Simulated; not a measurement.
# Run report: SiNH$_{6}$ClOF$_{2}$, molecular dynamics (part 2 of 3)

The same run, continued: SiNH$_{6}$ClOF$_{2}$; RKS PBE0/6-31G*. It belongs to a series of runs on one base structure; here: dynamics from the highest image of the converged band.

Geometry of the input (Å):
```
Si -0.9483  0.7491  -0.8127
Cl 2.0502  0.5754  -0.8185
F  -0.8047  0.7936  -2.3938
F  -2.5305  0.7635  -0.5225
H  -0.4028  1.8988  -0.0907
H  0.3237  -0.7177  0.9853
N  -0.5369  -0.8538  -0.1482
H  1.7926  -0.0655  0.7439
O  1.2494  -0.5364  1.5888
H  -1.3724  -1.4176  0.0050
H  0.0939  -1.3530  -0.7775
H  1.0858  0.1638  2.2410
```

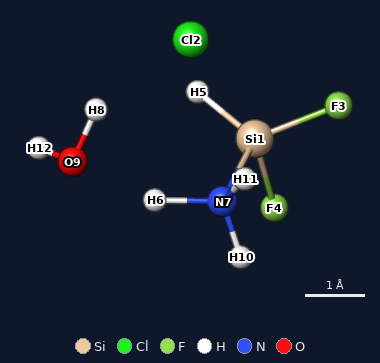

**Figure 1.** The geometry at step 144 of the log (ball-and-stick view, seen at a tilt; atoms are numbered from 1 in the order of the input).

### Output, continued
```
md step    89: t =    44.50 fs  T =   102.7 K  F+E_penalty+E_count = -29455.33610801 eV  E_kin = 0.132780 eV  conserved = -29455.20332850 eV  (30 SCF iters)
md step    90: t =    45.00 fs  T =   101.2 K  F+E_penalty+E_count = -29455.33418151 eV  E_kin = 0.130850 eV  conserved = -29455.20333109 eV  (29 SCF iters)
md step    91: t =    45.50 fs  T =   100.1 K  F+E_penalty+E_count = -29455.33277871 eV  E_kin = 0.129334 eV  conserved = -29455.20344426 eV  (29 SCF iters)
md step    92: t =    46.00 fs  T =    98.3 K  F+E_penalty+E_count = -29455.33062448 eV  E_kin = 0.127001 eV  conserved = -29455.20362368 eV  (29 SCF iters)
md step    93: t =    46.50 fs  T =    94.2 K  F+E_penalty+E_count = -29455.32548006 eV  E_kin = 0.121717 eV  conserved = -29455.20376298 eV  (29 SCF iters)
md step    94: t =    47.00 fs  T =    86.6 K  F+E_penalty+E_count = -29455.31570776 eV  E_kin = 0.111955 eV  conserved = -29455.20375285 eV  (29 SCF iters)
md step    95: t =    47.50 fs  T =    76.1 K  F+E_penalty+E_count = -29455.30186574 eV  E_kin = 0.098313 eV  conserved = -29455.20355269 eV  (30 SCF iters)
md step    96: t =    48.00 fs  T =    65.0 K  F+E_penalty+E_count = -29455.28727781 eV  E_kin = 0.084050 eV  conserved = -29455.20322825 eV  (30 SCF iters)
md step    97: t =    48.50 fs  T =    57.3 K  F+E_penalty+E_count = -29455.27703343 eV  E_kin = 0.074108 eV  conserved = -29455.20292510 eV  (23 SCF iters)
md step    98: t =    49.00 fs  T =    56.5 K  F+E_penalty+E_count = -29455.27582012 eV  E_kin = 0.073033 eV  conserved = -29455.20278726 eV  (23 SCF iters)
md step    99: t =    49.50 fs  T =    64.1 K  F+E_penalty+E_count = -29455.28577957 eV  E_kin = 0.082906 eV  conserved = -29455.20287326 eV  (23 SCF iters)
md step   100: t =    50.00 fs  T =    79.3 K  F+E_penalty+E_count = -29455.30558864 eV  E_kin = 0.102452 eV  conserved = -29455.20313656 eV  (23 SCF iters)
md step   101: t =    50.50 fs  T =    98.7 K  F+E_penalty+E_count = -29455.33110472 eV  E_kin = 0.127636 eV  conserved = -29455.20346896 eV  (30 SCF iters)
md step   102: t =    51.00 fs  T =   118.5 K  F+E_penalty+E_count = -29455.35696772 eV  E_kin = 0.153203 eV  conserved = -29455.20376495 eV  (30 SCF iters)
md step   103: t =    51.50 fs  T =   134.8 K  F+E_penalty+E_count = -29455.37823846 eV  E_kin = 0.174282 eV  conserved = -29455.20395684 eV  (29 SCF iters)
md step   104: t =    52.00 fs  T =   145.1 K  F+E_penalty+E_count = -29455.39152460 eV  E_kin = 0.187510 eV  conserved = -29455.20401495 eV  (29 SCF iters)
md step   105: t =    52.50 fs  T =   148.2 K  F+E_penalty+E_count = -29455.39553102 eV  E_kin = 0.191594 eV  conserved = -29455.20393721 eV  (26 SCF iters)
md step   106: t =    53.00 fs  T =   145.0 K  F+E_penalty+E_count = -29455.39115366 eV  E_kin = 0.187409 eV  conserved = -29455.20374473 eV  (29 SCF iters)
md step   107: t =    53.50 fs  T =   137.5 K  F+E_penalty+E_count = -29455.38116163 eV  E_kin = 0.177675 eV  conserved = -29455.20348617 eV  (29 SCF iters)
md step   108: t =    54.00 fs  T =   128.6 K  F+E_penalty+E_count = -29455.36942141 eV  E_kin = 0.166186 eV  conserved = -29455.20323517 eV  (31 SCF iters)
md step   109: t =    54.50 fs  T =   121.2 K  F+E_penalty+E_count = -29455.35972835 eV  E_kin = 0.156658 eV  conserved = -29455.20307012 eV  (31 SCF iters)
md step   110: t =    55.00 fs  T =   117.2 K  F+E_penalty+E_count = -29455.35458145 eV  E_kin = 0.151542 eV  conserved = -29455.20303964 eV  (24 SCF iters)
md step   111: t =    55.50 fs  T =   117.0 K  F+E_penalty+E_count = -29455.35443252 eV  E_kin = 0.151298 eV  conserved = -29455.20313446 eV  (24 SCF iters)
md step   112: t =    56.00 fs  T =   119.5 K  F+E_penalty+E_count = -29455.35781076 eV  E_kin = 0.154518 eV  conserved = -29455.20329258 eV  (23 SCF iters)
md step   113: t =    56.50 fs  T =   122.9 K  F+E_penalty+E_count = -29455.36226173 eV  E_kin = 0.158830 eV  conserved = -29455.20343139 eV  (23 SCF iters)
md step   114: t =    57.00 fs  T =   125.4 K  F+E_penalty+E_count = -29455.36560692 eV  E_kin = 0.162118 eV  conserved = -29455.20348904 eV  (23 SCF iters)
md step   115: t =    57.50 fs  T =   126.5 K  F+E_penalty+E_count = -29455.36690924 eV  E_kin = 0.163462 eV  conserved = -29455.20344721 eV  (23 SCF iters)
md step   116: t =    58.00 fs  T =   126.5 K  F+E_penalty+E_count = -29455.36677915 eV  E_kin = 0.163449 eV  conserved = -29455.20332966 eV  (23 SCF iters)
md step   117: t =    58.50 fs  T =   126.7 K  F+E_penalty+E_count = -29455.36702189 eV  E_kin = 0.163836 eV  conserved = -29455.20318561 eV  (24 SCF iters)
md step   118: t =    59.00 fs  T =   129.1 K  F+E_penalty+E_count = -29455.36987889 eV  E_kin = 0.166810 eV  conserved = -29455.20306844 eV  (25 SCF iters)
md step   119: t =    59.50 fs  T =   134.7 K  F+E_penalty+E_count = -29455.37718955 eV  E_kin = 0.174169 eV  conserved = -29455.20302011 eV  (30 SCF iters)
md step   120: t =    60.00 fs  T =   144.4 K  F+E_penalty+E_count = -29455.38972956 eV  E_kin = 0.186666 eV  conserved = -29455.20306342 eV  (31 SCF iters)
md step   121: t =    60.50 fs  T =   157.6 K  F+E_penalty+E_count = -29455.40686427 eV  E_kin = 0.203664 eV  conserved = -29455.20319979 eV  (31 SCF iters)
md step   122: t =    61.00 fs  T =   172.6 K  F+E_penalty+E_count = -29455.42655299 eV  E_kin = 0.223143 eV  conserved = -29455.20341023 eV  (31 SCF iters)
md step   123: t =    61.50 fs  T =   187.2 K  F+E_penalty+E_count = -29455.44567986 eV  E_kin = 0.242020 eV  conserved = -29455.20366029 eV  (29 SCF iters)
md step   124: t =    62.00 fs  T =   198.6 K  F+E_penalty+E_count = -29455.46064991 eV  E_kin = 0.256749 eV  conserved = -29455.20390125 eV  (29 SCF iters)
md step   125: t =    62.50 fs  T =   204.3 K  F+E_penalty+E_count = -29455.46819148 eV  E_kin = 0.264118 eV  conserved = -29455.20407385 eV  (26 SCF iters)
md step   126: t =    63.00 fs  T =   202.8 K  F+E_penalty+E_count = -29455.46629091 eV  E_kin = 0.262178 eV  conserved = -29455.20411310 eV  (29 SCF iters)
md step   127: t =    63.50 fs  T =   194.3 K  F+E_penalty+E_count = -29455.45515824 eV  E_kin = 0.251197 eV  conserved = -29455.20396096 eV  (29 SCF iters)
md step   128: t =    64.00 fs  T =   181.3 K  F+E_penalty+E_count = -29455.43799244 eV  E_kin = 0.234389 eV  conserved = -29455.20360327 eV  (29 SCF iters)
md step   129: t =    64.50 fs  T =   168.6 K  F+E_penalty+E_count = -29455.42100209 eV  E_kin = 0.217878 eV  conserved = -29455.20312410 eV  (30 SCF iters)
md step   130: t =    65.00 fs  T =   161.8 K  F+E_penalty+E_count = -29455.41192676 eV  E_kin = 0.209195 eV  conserved = -29455.20273173 eV  (30 SCF iters)
md step   131: t =    65.50 fs  T =   165.7 K  F+E_penalty+E_count = -29455.41684563 eV  E_kin = 0.214179 eV  conserved = -29455.20266682 eV  (23 SCF iters)
md step   132: t =    66.00 fs  T =   180.8 K  F+E_penalty+E_count = -29455.43668763 eV  E_kin = 0.233671 eV  conserved = -29455.20301647 eV  (23 SCF iters)
md step   133: t =    66.50 fs  T =   203.0 K  F+E_penalty+E_count = -29455.46605557 eV  E_kin = 0.262441 eV  conserved = -29455.20361462 eV  (30 SCF iters)
md step   134: t =    67.00 fs  T =   225.5 K  F+E_penalty+E_count = -29455.49569538 eV  E_kin = 0.291536 eV  conserved = -29455.20415929 eV  (29 SCF iters)
md step   135: t =    67.50 fs  T =   241.8 K  F+E_penalty+E_count = -29455.51695221 eV  E_kin = 0.312524 eV  conserved = -29455.20442817 eV  (29 SCF iters)
md step   136: t =    68.00 fs  T =   248.2 K  F+E_penalty+E_count = -29455.52516993 eV  E_kin = 0.320787 eV  conserved = -29455.20438305 eV  (30 SCF iters)
md step   137: t =    68.50 fs  T =   244.7 K  F+E_penalty+E_count = -29455.52043874 eV  E_kin = 0.316316 eV  conserved = -29455.20412320 eV  (29 SCF iters)
md step   138: t =    69.00 fs  T =   234.0 K  F+E_penalty+E_count = -29455.50624404 eV  E_kin = 0.302457 eV  conserved = -29455.20378706 eV  (29 SCF iters)
md step   139: t =    69.50 fs  T =   219.7 K  F+E_penalty+E_count = -29455.48743132 eV  E_kin = 0.283950 eV  conserved = -29455.20348172 eV  (30 SCF iters)
md step   140: t =    70.00 fs  T =   205.2 K  F+E_penalty+E_count = -29455.46854880 eV  E_kin = 0.265287 eV  conserved = -29455.20326141 eV  (30 SCF iters)
md step   141: t =    70.50 fs  T =   193.3 K  F+E_penalty+E_count = -29455.45295560 eV  E_kin = 0.249822 eV  conserved = -29455.20313394 eV  (24 SCF iters)
md step   142: t =    71.00 fs  T =   185.3 K  F+E_penalty+E_count = -29455.44264536 eV  E_kin = 0.239569 eV  conserved = -29455.20307629 eV  (23 SCF iters)
md step   143: t =    71.50 fs  T =   182.2 K  F+E_penalty+E_count = -29455.43855451 eV  E_kin = 0.235500 eV  conserved = -29455.20305418 eV  (23 SCF iters)
md step   144: t =    72.00 fs  T =   184.1 K  F+E_penalty+E_count = -29455.44105759 eV  E_kin = 0.238016 eV  conserved = -29455.20304185 eV  (28 SCF iters)
md step   145: t =    72.50 fs  T =   191.3 K  F+E_penalty+E_count = -29455.45034095 eV  E_kin = 0.247302 eV  conserved = -29455.20303916 eV  (24 SCF iters)
md step   146: t =    73.00 fs  T =   203.7 K  F+E_penalty+E_count = -29455.46639970 eV  E_kin = 0.263322 eV  conserved = -29455.20307764 eV  (30 SCF iters)
md step   147: t =    73.50 fs  T =   220.8 K  F+E_penalty+E_count = -29455.48857164 eV  E_kin = 0.285362 eV  conserved = -29455.20320929 eV  (30 SCF iters)
md step   148: t =    74.00 fs  T =   240.8 K  F+E_penalty+E_count = -29455.51478669 eV  E_kin = 0.311308 eV  conserved = -29455.20347889 eV  (30 SCF iters)
md step   149: t =    74.50 fs  T =   260.8 K  F+E_penalty+E_count = -29455.54096478 eV  E_kin = 0.337078 eV  conserved = -29455.20388723 eV  (29 SCF iters)
md step   150: t =    75.00 fs  T =   276.0 K  F+E_penalty+E_count = -29455.56111528 eV  E_kin = 0.356757 eV  conserved = -29455.20435780 eV  (29 SCF iters)
md step   151: t =    75.50 fs  T =   281.5 K  F+E_penalty+E_count = -29455.56860328 eV  E_kin = 0.363877 eV  conserved = -29455.20472649 eV  (29 SCF iters)
md step   152: t =    76.00 fs  T =   273.8 K  F+E_penalty+E_count = -29455.55869642 eV  E_kin = 0.353922 eV  conserved = -29455.20477445 eV  (29 SCF iters)
md step   153: t =    76.50 fs  T =   253.3 K  F+E_penalty+E_count = -29455.53178382 eV  E_kin = 0.327442 eV  conserved = -29455.20434223 eV  (29 SCF iters)
md step   154: t =    77.00 fs  T =   225.9 K  F+E_penalty+E_count = -29455.49549317 eV  E_kin = 0.291987 eV  conserved = -29455.20350598 eV  (30 SCF iters)
md step   155: t =    77.50 fs  T =   201.5 K  F+E_penalty+E_count = -29455.46318676 eV  E_kin = 0.260522 eV  conserved = -29455.20266464 eV  (30 SCF iters)
md step   156: t =    78.00 fs  T =   190.0 K  F+E_penalty+E_count = -29455.44786359 eV  E_kin = 0.245538 eV  conserved = -29455.20232555 eV  (23 SCF iters)
md step   157: t =    78.50 fs  T =   195.0 K  F+E_penalty+E_count = -29455.45474054 eV  E_kin = 0.252058 eV  conserved = -29455.20268243 eV  (23 SCF iters)
md step   158: t =    79.00 fs  T =   212.7 K  F+E_penalty+E_count = -29455.47842785 eV  E_kin = 0.274979 eV  conserved = -29455.20344913 eV  (30 SCF iters)
md step   159: t =    79.50 fs  T =   234.3 K  F+E_penalty+E_count = -29455.50701521 eV  E_kin = 0.302865 eV  conserved = -29455.20415041 eV  (29 SCF iters)
md step   160: t =    80.00 fs  T =   251.1 K  F+E_penalty+E_count = -29455.52908264 eV  E_kin = 0.324584 eV  conserved = -29455.20449904 eV  (29 SCF iters)
md step   161: t =    80.50 fs  T =   258.2 K  F+E_penalty+E_count = -29455.53825383 eV  E_kin = 0.333767 eV  conserved = -29455.20448715 eV  (29 SCF iters)
md step   162: t =    81.00 fs  T =   254.9 K  F+E_penalty+E_count = -29455.53370766 eV  E_kin = 0.329461 eV  conserved = -29455.20424684 eV  (29 SCF iters)
md step   163: t =    81.50 fs  T =   243.3 K  F+E_penalty+E_count = -29455.51842953 eV  E_kin = 0.314521 eV  conserved = -29455.20390831 eV  (29 SCF iters)
md step   164: t =    82.00 fs  T =   227.2 K  F+E_penalty+E_count = -29455.49726664 eV  E_kin = 0.293714 eV  conserved = -29455.20355269 eV  (26 SCF iters)
md step   165: t =    82.50 fs  T =   210.7 K  F+E_penalty+E_count = -29455.47559456 eV  E_kin = 0.272367 eV  conserved = -29455.20322757 eV  (30 SCF iters)
md step   166: t =    83.00 fs  T =   197.7 K  F+E_penalty+E_count = -29455.45846006 eV  E_kin = 0.255489 eV  conserved = -29455.20297117 eV  (23 SCF iters)
md step   167: t =    83.50 fs  T =   191.1 K  F+E_penalty+E_count = -29455.44988797 eV  E_kin = 0.247068 eV  conserved = -29455.20282036 eV  (23 SCF iters)
md step   168: t =    84.00 fs  T =   193.0 K  F+E_penalty+E_count = -29455.45225611 eV  E_kin = 0.249454 eV  conserved = -29455.20280167 eV  (24 SCF iters)
md step   169: t =    84.50 fs  T =   203.4 K  F+E_penalty+E_count = -29455.46584971 eV  E_kin = 0.262924 eV  conserved = -29455.20292541 eV  (23 SCF iters)
md step   170: t =    85.00 fs  T =   220.9 K  F+E_penalty+E_count = -29455.48869857 eV  E_kin = 0.285512 eV  conserved = -29455.20318684 eV  (30 SCF iters)
md step   171: t =    85.50 fs  T =   242.2 K  F+E_penalty+E_count = -29455.51669038 eV  E_kin = 0.313120 eV  conserved = -29455.20357011 eV  (30 SCF iters)
md step   172: t =    86.00 fs  T =   262.9 K  F+E_penalty+E_count = -29455.54391101 eV  E_kin = 0.339870 eV  conserved = -29455.20404094 eV  (30 SCF iters)
md step   173: t =    86.50 fs  T =   277.6 K  F+E_penalty+E_count = -29455.56332053 eV  E_kin = 0.358801 eV  conserved = -29455.20451980 eV  (29 SCF iters)
md step   174: t =    87.00 fs  T =   281.1 K  F+E_penalty+E_count = -29455.56814092 eV  E_kin = 0.363292 eV  conserved = -29455.20484847 eV  (30 SCF iters)
md step   175: t =    87.50 fs  T =   270.4 K  F+E_penalty+E_count = -29455.55436184 eV  E_kin = 0.349561 eV  conserved = -29455.20480115 eV  (29 SCF iters)
md step   176: t =    88.00 fs  T =   247.4 K  F+E_penalty+E_count = -29455.52404079 eV  E_kin = 0.319831 eV  conserved = -29455.20420962 eV  (29 SCF iters)
md step   177: t =    88.50 fs  T =   219.9 K  F+E_penalty+E_count = -29455.48742322 eV  E_kin = 0.284228 eV  conserved = -29455.20319512 eV  (30 SCF iters)
md step   178: t =    89.00 fs  T =   199.9 K  F+E_penalty+E_count = -29455.46062404 eV  E_kin = 0.258342 eV  conserved = -29455.20228254 eV  (30 SCF iters)
md step   179: t =    89.50 fs  T =   197.7 K  F+E_penalty+E_count = -29455.45762445 eV  E_kin = 0.255527 eV  conserved = -29455.20209698 eV  (23 SCF iters)
md step   180: t =    90.00 fs  T =   215.4 K  F+E_penalty+E_count = -29455.48120789 eV  E_kin = 0.278416 eV  conserved = -29455.20279239 eV  (24 SCF iters)
md step   181: t =    90.50 fs  T =   245.2 K  F+E_penalty+E_count = -29455.52079118 eV  E_kin = 0.316909 eV  conserved = -29455.20388222 eV  (29 SCF iters)
md step   182: t =    91.00 fs  T =   274.5 K  F+E_penalty+E_count = -29455.55945656 eV  E_kin = 0.354756 eV  conserved = -29455.20470060 eV  (29 SCF iters)
md step   183: t =    91.50 fs  T =   293.1 K  F+E_penalty+E_count = -29455.58381368 eV  E_kin = 0.378895 eV  conserved = -29455.20491886 eV  (26 SCF iters)
md step   184: t =    92.00 fs  T =   297.6 K  F+E_penalty+E_count = -29455.58929528 eV  E_kin = 0.384673 eV  conserved = -29455.20462269 eV  (29 SCF iters)
md step   185: t =    92.50 fs  T =   290.3 K  F+E_penalty+E_count = -29455.57933110 eV  E_kin = 0.375240 eV  conserved = -29455.20409155 eV  (29 SCF iters)
md step   186: t =    93.00 fs  T =   276.8 K  F+E_penalty+E_count = -29455.56135448 eV  E_kin = 0.357773 eV  conserved = -29455.20358142 eV  (29 SCF iters)
md step   187: t =    93.50 fs  T =   262.8 K  F+E_penalty+E_count = -29455.54289768 eV  E_kin = 0.339669 eV  conserved = -29455.20322914 eV  (29 SCF iters)
md step   188: t =    94.00 fs  T =   252.4 K  F+E_penalty+E_count = -29455.52935294 eV  E_kin = 0.326296 eV  conserved = -29455.20305666 eV  (30 SCF iters)
md step   189: t =    94.50 fs  T =   247.9 K  F+E_penalty+E_count = -29455.52345985 eV  E_kin = 0.320438 eV  conserved = -29455.20302235 eV  (23 SCF iters)
md step   190: t =    95.00 fs  T =   249.7 K  F+E_penalty+E_count = -29455.52581995 eV  E_kin = 0.322746 eV  conserved = -29455.20307383 eV  (24 SCF iters)
md step   191: t =    95.50 fs  T =   257.2 K  F+E_penalty+E_count = -29455.53563678 eV  E_kin = 0.332454 eV  conserved = -29455.20318284 eV  (23 SCF iters)
md step   192: t =    96.00 fs  T =   269.1 K  F+E_penalty+E_count = -29455.55115503 eV  E_kin = 0.347803 eV  conserved = -29455.20335182 eV  (24 SCF iters)
md step   193: t =    96.50 fs  T =   283.2 K  F+E_penalty+E_count = -29455.56968977 eV  E_kin = 0.366094 eV  conserved = -29455.20359576 eV  (29 SCF iters)
md step   194: t =    97.00 fs  T =   296.7 K  F+E_penalty+E_count = -29455.58748765 eV  E_kin = 0.383573 eV  conserved = -29455.20391424 eV  (30 SCF iters)
md step   195: t =    97.50 fs  T =   306.0 K  F+E_penalty+E_count = -29455.59984632 eV  E_kin = 0.395587 eV  conserved = -29455.20425965 eV  (30 SCF iters)
md step   196: t =    98.00 fs  T =   307.5 K  F+E_penalty+E_count = -29455.60196409 eV  E_kin = 0.397452 eV  conserved = -29455.20451211 eV  (30 SCF iters)
md step   197: t =    98.50 fs  T =   298.9 K  F+E_penalty+E_count = -29455.59082548 eV  E_kin = 0.386332 eV  conserved = -29455.20449396 eV  (30 SCF iters)
md step   198: t =    99.00 fs  T =   281.4 K  F+E_penalty+E_count = -29455.56779941 eV  E_kin = 0.363733 eV  conserved = -29455.20406678 eV  (30 SCF iters)
```

Cost: the PBE0/6-31G* dynamics run behind this (12 atoms in its input) took 8.6 min (wall time) on 2 threads of AMD EPYC 7R13 (Zen 3), with a peak memory of 0.29 GiB. Launch command: `dft run input.yaml --threads 2 --pin off --max-ram 3072MiB --backend cpu --events-out ev --progress --plain --runs-dir out`. The host was shared, so the time is rough. The program was a development build.
